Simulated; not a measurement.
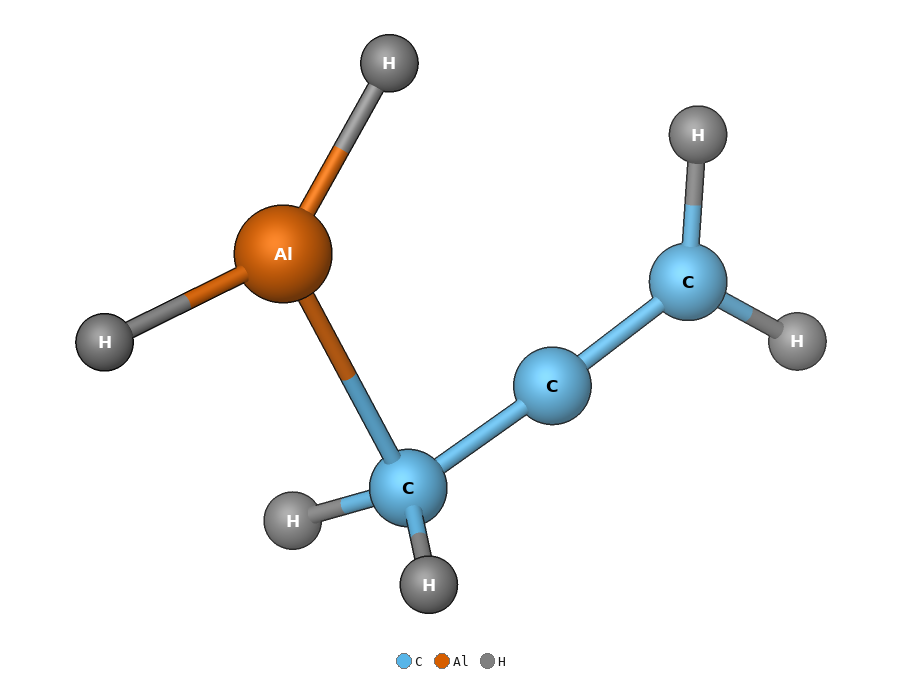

Charge +1, singlet. The geometry was computed by an optimisation with PBE0-D4/def2-TZVP. No frequency run is at hand to confirm it as a minimum. Level of theory: RKS PBE-D4/def2-TZVPP.

**Give the dispersion correction at this level.**

−14.6 kJ/mol.

Timing: the PBE-D4/def2-TZVPP run behind this (10 atoms in its input) took 2.4 s of wall time on 2 threads of Arm Neoverse V2. The host was shared, and the program was a development build.
